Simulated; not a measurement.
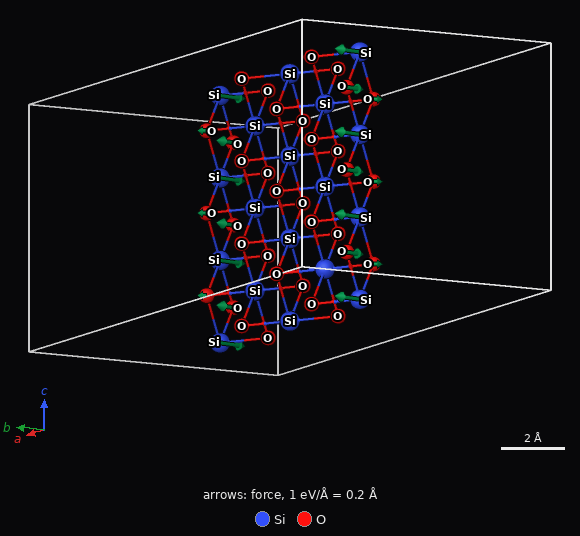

Starting geometry of a wire of composition SiO$_{2}$ with the computed forces as green arrows. The picture is a ball-and-stick view of the 3 repeat of the cell, with the vacuum cut short, seen from a free direction.

Case: zigzag ribbon, 5 formula units a period, edge spins opposed.

Method: DFT PBEsol, scalar-relativistic, plane waves, PAW. Settings: plane-wave cutoff 420 eV; k-point mesh 1 × 1 × 20; occupations gaussian; smearing width 0.05 eV; collinear spin; cell relaxed at fixed a, b, alpha, beta, gamma; force threshold 0.02 eV/Å; at most 45 steps.

Is this structure relaxed? If not, where do the atoms go?

It isn't relaxed: the largest force vector, on Si atoms, is 5.42 eV/Å. The final displacements follow the starting forces only in part (cosine between the two patterns 0.59). The largest moves relative to the structure's centre, 0.27 Å, are those of Si atoms. Largest moves by element: Si 0.27 Å, O 0.14 Å. Along the periodic axis the drawn cell goes c 8.036 → 7.883 Å (−1.9 %). Some distances before and after: O–Si 1.796 → 1.678 Å, O–Si 1.796 → 1.851 Å, O–Si 1.796 → 1.764 Å, O–Si 1.796 → 1.816 Å. Among the angles between lasting bonds that change: O–Si–O 180.0° → 163.7°, O–Si–O 96.5° → 108.9°, Si–O–Si 96.5° → 103.1°. The energy falls by 1.587 eV per cell of the calculation in 7 accepted moves (9 points after the start). Largest force component: 5.3 eV/Å at the start, 0.0028 eV/Å at the end. The SCF was repeated twice at an unchanged geometry on a basis and grid sized afresh for the cell, which shifted the energy by 12.1 meV per cell of the calculation at most. The program noted that the starting moments weren't kept.

A run of the PBEsol cell relaxation behind this (15 atoms in its input) took 3.1 min of wall time on 4 threads of Intel Xeon 6975P-C (Granite Rapids), with a peak memory of 1.5 GiB. The command was `dft run input.yaml --threads 4 --pin off --max-ram 11264MiB --backend cpu --events-out ev --progress --plain --runs-dir out`. The host was shared with other jobs. The program was a development build.
